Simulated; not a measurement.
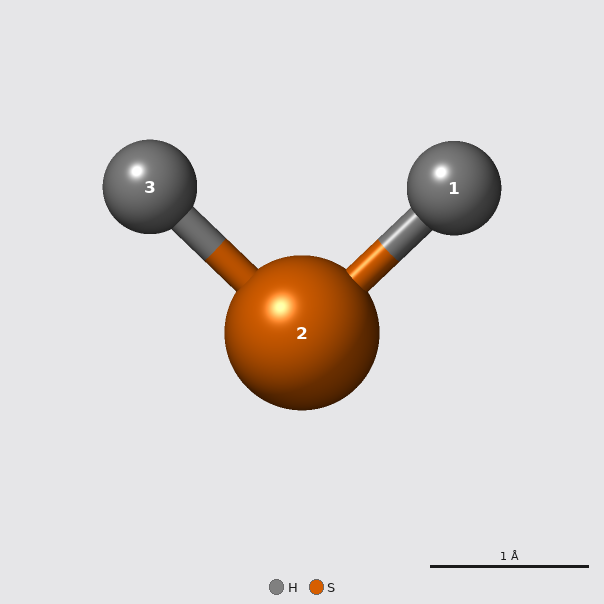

Computed geometry: PBE0-D4/def2-TZVP optimisation.

Estimate the angles H1–S2–H3.

| angle | degrees |
| --- | --- |
| H1–S2–H3 | 92.3 |

Time and hardware: the PBE0-D4/def2-TZVP relaxation behind this (3 atoms in its input) needed 0.5 s on 8 threads of Arm Neoverse V2. The host was shared with other jobs. The program was a development build.
